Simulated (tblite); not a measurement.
# Frequency calculation of C₅H₁₂BF₂N

The run: frequency calculation of C₅H₁₂BF₂N. Method and program: GFN2-xTB harmonic vibrations, gas phase (tblite 0.8.0).

It belongs to a series of runs on one base structure; here: H on C replaced by CH2F.

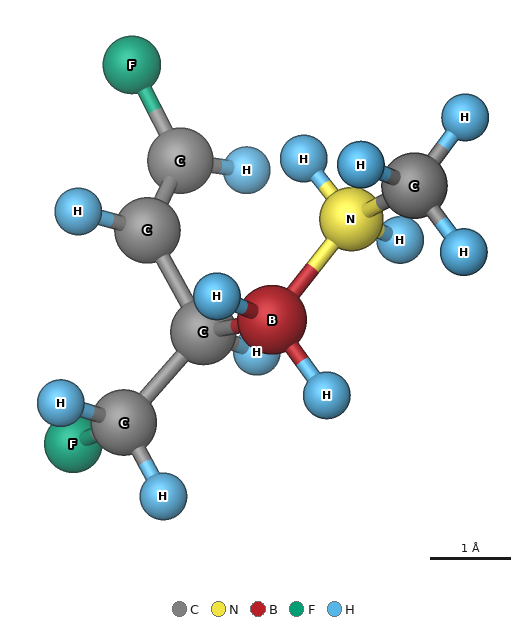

*The input geometry (ball-and-stick view, seen at a tilt).*

Input file:
```
{"job": {"kind": "ir", "xc": "GFN2-xTB", "basis": "xTB"}, "charge": 0, "multiplicity": 1}
C      2.492312     1.388754    -0.231950
N      1.096773     0.975701    -0.364386
B      0.830800    -0.623434    -0.211157
C     -0.817960    -0.777012    -0.254474
C     -1.433938     0.047819     0.818084
C     -2.009925     1.219093     0.613074
F     -2.460591     1.989032     1.636203
C     -1.195415    -2.237716    -0.083119
F     -2.552742    -2.434717    -0.268361
H      2.864158     1.074901     0.740558
H      2.607032     2.469411    -0.330111
H      3.083886     0.890809    -0.997252
H      0.734083     1.251214    -1.273500
H      0.515044     1.422594     0.345250
H      1.345500    -1.151977    -1.141926
H      1.286571    -0.949759     0.835841
H     -1.204573    -0.446832    -1.224709
H     -1.344606    -0.322246     1.829937
H     -2.188441     1.692677    -0.342209
H     -0.966451    -2.597344     0.923803
H     -0.690437    -2.864024    -0.823133
```

The first line tells a small driver script what to run in tblite; the rest is the geometry in Å.

Command:
```bash
OMP_NUM_THREADS=1 python <driver script> task.json out
```

Output:
```
mode    cm-1     km/mol
  1      44.0      3.42
  2      61.3      3.46
  3      76.5     13.02
  4     110.9      2.97
  5     120.4     13.26
  6     183.1      3.77
  7     204.2      2.13
  8     221.3      7.43
  9     253.3      1.01
 10     279.3      6.54
 11     337.5      4.13
 12     442.5      2.13
 13     478.8     10.69
 14     511.6     10.73
 15     667.5     15.00
 16     703.3     32.51
 17     720.4     12.82
 18     826.7     14.52
 19     905.2     22.24
 20     913.6      9.73
 21     944.4      4.90
 22     988.7     79.89
 23     992.7     31.84
 24    1035.9     40.44
 25    1036.9     13.06
 26    1052.8    148.70
 27    1081.6     24.24
 28    1105.7      7.95
 29    1115.2    200.04
 30    1147.5     83.83
 31    1185.6     29.06
 32    1196.5     20.45
 33    1226.9    118.57
 34    1240.5     13.43
 35    1241.6     46.68
 36    1249.5     13.32
 37    1261.4      3.42
 38    1311.0      5.36
 39    1342.0     18.87
 40    1411.2      3.16
 41    1452.5      0.38
 42    1465.7      6.30
 43    1482.8     18.86
 44    1506.3     39.48
 45    1705.4     13.57
 46    2490.8    222.13
 47    2495.9    168.09
 48    2931.8     42.31
 49    2958.0     62.45
 50    2965.4     40.02
 51    2999.7     35.06
 52    3048.5      7.69
 53    3055.5      7.68
 54    3064.4     25.84
 55    3082.6     45.09
 56    3295.1     26.76
 57    3368.1      3.25
```

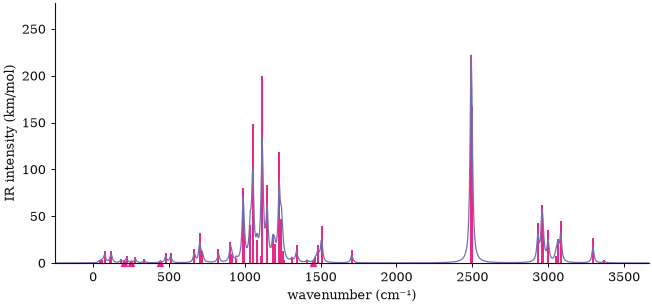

*Harmonic infrared spectrum, unscaled: sticks (degenerate modes added up, dark ones marked on the axis) with a Lorentzian envelope of 16 cm⁻¹ full width, scaled to the tallest stick.*

57 modes from 44 to 3368 cm⁻¹, none imaginary. The strongest line is at 2491 cm⁻¹ (222 km/mol).

Key numbers:

```csv
quantity,value
outcome,converged
total energy,−827.8946 eV
zero-point energy,106.6430 kcal/mol
hardware,"1 CPU thread, shared host"
wall time,0.81 s
peak memory,0.18 GiB
```

Hardware used: one thread of Arm Neoverse V1. The machine was shared with other jobs.
